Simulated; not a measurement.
# How the atoms sit in BeH₂

BeH₂ in the cubic space group Fm3̄m, a = 3.936 Å. This is the relaxed structure, by PBEsol.

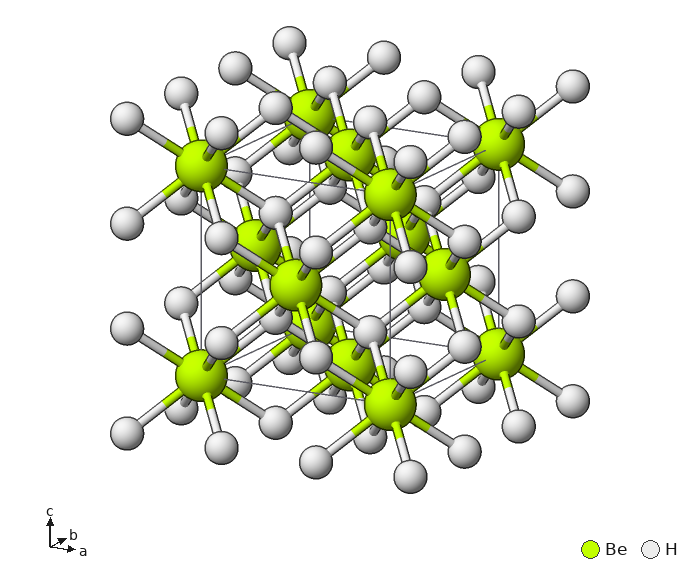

The frame is the conventional cell. Atoms beyond the cell are drawn where they complete the neighbours of those inside.

Around each Be lie eight H, at the corners of a regular cube, 1.70 Å away. The BeH₈ cubes share edges with one another. Each H is bound to four Be. The bonds link all atoms into one three-dimensional net.

With 4 formula units in a cell of 61.0 Å³ the density is 1.20 g/cm³. This arrangement was built for the calculation; it isn't taken from a measured crystal.

The run (cell relaxation, PBEsol, BeH2, 3 atoms, k-mesh 18×18×18, cutoff 420 eV) took 1 s on 2 threads of Intel Xeon 6975P-C (Granite Rapids), shared host.
